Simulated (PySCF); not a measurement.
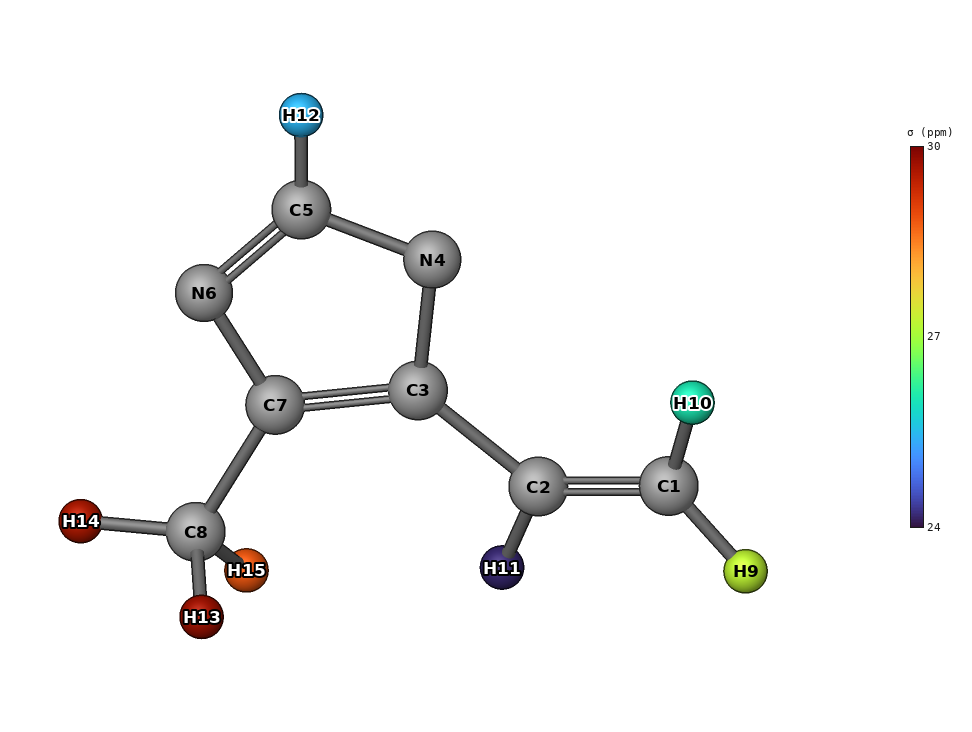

Atoms are coloured by their isotropic NMR shieldings (H only, the others grey). The species has charge −1 and is a spin singlet. Geometry: a frame of a GFN2-xTB molecular-dynamics simulation, not a minimum. Properties computed with GIAO PBE0/pcSseg-1 NMR shielding, non-relativistic, gas phase (PySCF 2.14.0).

List the isotropic NMR shieldings of the H atoms.

```json
{"atom": "H9", "σ (ppm)": "27.24"}
{"atom": "H10", "σ (ppm)": "26.04"}
{"atom": "H11", "σ (ppm)": "24.19"}
{"atom": "H12", "σ (ppm)": "25.45"}
{"atom": "H13", "σ (ppm)": "29.67"}
{"atom": "H14", "σ (ppm)": "29.57"}
{"atom": "H15", "σ (ppm)": "28.82"}
```

The PBE0/pcSseg-1 NMR shielding run behind this (15 atoms in its input) took 14 s of wall time on one thread (processor not recorded).
